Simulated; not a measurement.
# Mo2C monolayer: optical mode 5 Eu to Au single part against strain, fitted and tested on a withheld row

System: Mo2C monolayer, 1 C and 2 Mo in the cell.

Method: DFT PBEsol, scalar-relativistic, plane waves, PAW; PAW set soft_1. Settings shared by all rows: cutoff 420 eV, 18×18×1 k-mesh. The width is clamped, so the contraction across the strain that a free sheet shows is left out. These are harmonic frequencies at zero temperature: anharmonic shifts, linewidths and thermal expansion are left out. The starting cell was built on a prototype and not taken from a measurement. The PAW files were made for PBE; the program adapts parts of them to the functional of the run, but their partial waves stay those of PBE, an approximation that was not tested in this session. Only the zone centre was solved, so an instability at another wavevector cannot show here.

Optical modes are counted from below at rest and tracked from member to member by their patterns, and modes that stay within 0.3 cm⁻¹ of each other stand once; the cell is clamped and the atoms are relaxed; all runs use 18×18×1 k points and Methfessel-Paxton smearing of 0.2 eV.

The table, with one value held back:

```tsv
strain (%)	optical mode 5 Eu to Au single part (cm⁻¹)
-3	616.57
-2	630.14
-1	639.37
0	648.05
1	656.47
2	664.04
3	?
4	677.94
5	684.34
```

**Question.** Fit the rows given and predict the optical mode 5 Eu to Au single part at strain = 3 %.

**Law.** A mode that keeps its pattern shifts smoothly with strain, linearly at first; a cubic holds the slope and its change. In symbols, ω = c0 + c1 x + c2 x² + c3 x³, x in %, with optical mode 5 Eu to Au single part in cm⁻¹.

**Fit.** Least squares on 8 rows gives c0 = 648.579, c1 = 8.4865, c2 = -0.51788 and c3 = 0.052091.

```tsv
strain (%)	computed	fit	computed − fit
-3	616.57	617.052	-0.482
-2	630.14	629.118	1.022
-1	639.37	639.523	-0.153
0	648.05	648.579	-0.529
1	656.47	656.600	-0.130
2	664.04	663.897	0.143
4	677.94	677.573	0.367
5	684.34	684.576	-0.236
```

At zero strain the mode shifts by 8.49 cm⁻¹, or 1.31 %, for each percent of strain.

**Prediction.** At strain = 3 % the law predicts 670.784 cm⁻¹. The computed value is 671.14 cm⁻¹, 0.356 above the prediction (0.1 % of it). The row lies between fitted rows, so this is an interpolation. The miss is smaller than the rms residual of the fit, 0.475.

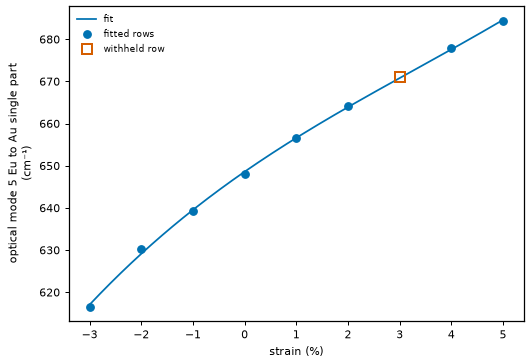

The rows, the fitted law and the withheld row.

Wall times in the study that this comes from, which may hold more runs than are used here (PBEsol, Mo2C, 3 atoms, k-mesh 18×18×1, cutoff 420 eV), all on 4 threads of Arm Neoverse V2, shared host:

| run | runs | wall time |
| --- | --- | --- |
| cell relaxation | 2 | 14 to 15 s each |
| DFPT phonons | 9 | 75 s to 1.9 min each |
| relaxation of atoms | 8 | 21 to 38 s each |

[Logs are printed without paths, hosts, clocks, repeated set-up lines and the standing remarks that a program may print on its own settings, such as how far it seeks lower states.]

[Hosts, paths, dates, database ids (printed as entryN), source tags and the programs' standing remarks are cut or masked in the printed files.]
